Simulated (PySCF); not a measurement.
C$_{6}$H$_{10}$N$_{2}$Si

```csv
atom,x (Å),y (Å),z (Å)
C,2.7546,0.6057,-0.5697
N,1.3937,0.7953,-0.1157
C,0.7239,-0.4312,0.1979
Si,-0.1372,-1.5490,-1.1195
C,-0.7867,-0.4244,0.2245
C,-1.7112,-0.3772,1.3818
C,-1.6781,0.7742,0.3977
C,-2.7675,0.9542,-0.4893
N,-3.6419,1.0920,-1.2175
H,2.8254,-0.0568,-1.4465
H,3.1869,1.5733,-0.8177
H,3.3322,0.1604,0.2407
H,0.8630,1.3077,-0.8146
H,1.1978,-0.9023,1.0574
H,-0.2099,-1.0300,-2.4719
H,-0.2482,-2.9757,-0.8965
H,-2.5833,-1.0171,1.3769
H,-1.3070,-0.1914,2.3677
H,-1.2161,1.7016,0.7219
```

Geometry: GFN2-xTB.

All numbers below come from PBE0/pcSseg-1, SCF density, gas phase, non-relativistic in PySCF 2.14.0.

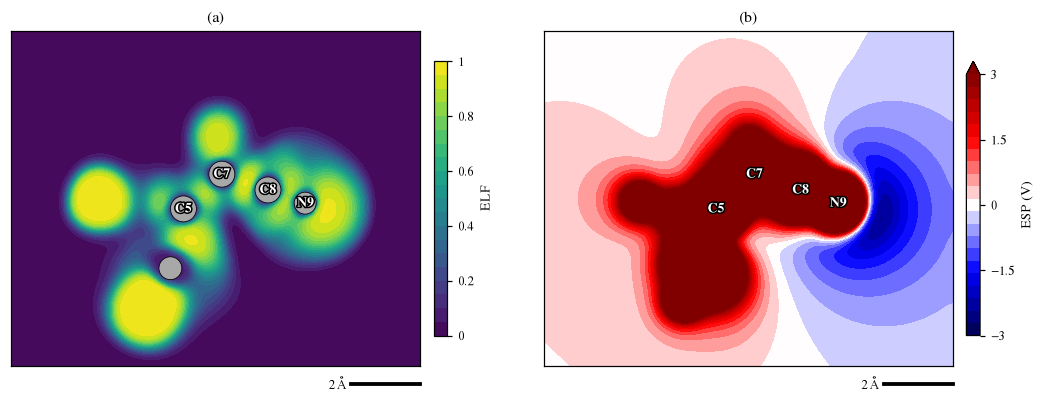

Figure 1. (a) ELF; (b) molecular electrostatic potential on the plane of atoms C5, C7 and C8. Grey discs cover the atomic cores in the ELF map.

**Interpret the plot.**

The plane passes through C and N nuclei. C–N (1.15 Å): the ELF peaks at about 0.85 between the atoms (a short, multiple covalent bond). C–C (1.42 Å): the ELF peaks at about 0.95 between the atoms: a covalent bond. C–C (1.50 Å): the ELF peaks at about 0.85 between the atoms, as expected for a shared electron pair. The ELF also peaks beside N9, away from the bonds: lone-pair regions. In this plane, outside the dense part of the molecule, the potential is most negative (−2.4 V) near N9.

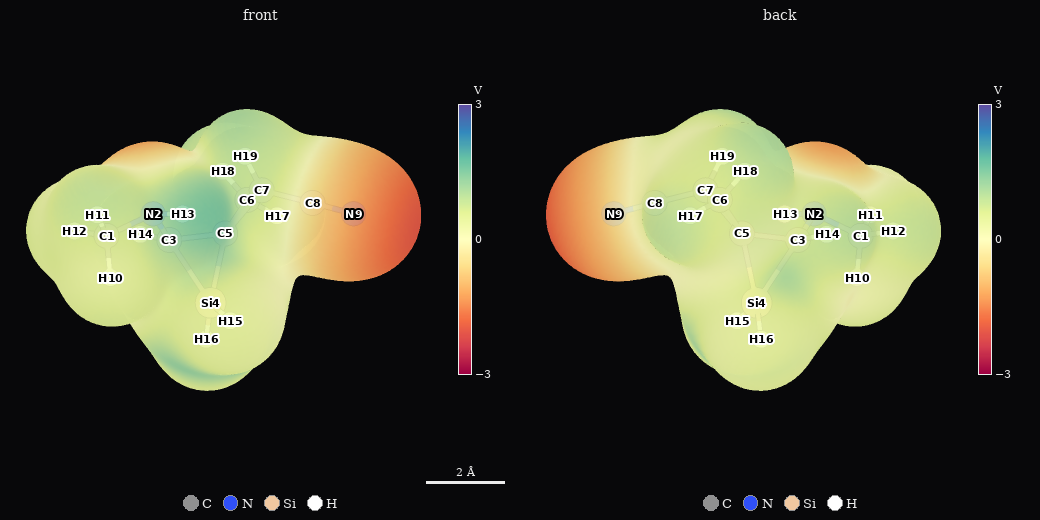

Figure 2. The molecular electrostatic potential painted on the density surface at 0.002 e/bohr³, seen from the front and from behind; red is negative and blue positive.

**Where is the surface potential most negative and most positive?**

The most negative region (about −2.0 V) lies over N9, the most positive (about +1.6 V) over H13. N9 is a likely acceptor of a hydrogen bond.

**How polar is the molecule by this calculation?**

Its dipole moment is 4.26 D.

Run time: the PBE0/pcSseg-1 NMR shielding run behind this (19 atoms in its input) took 64 s of wall time on one thread of Intel Xeon Platinum 8488C, with a peak memory of 0.94 GiB. The host was shared, so the time is rough.
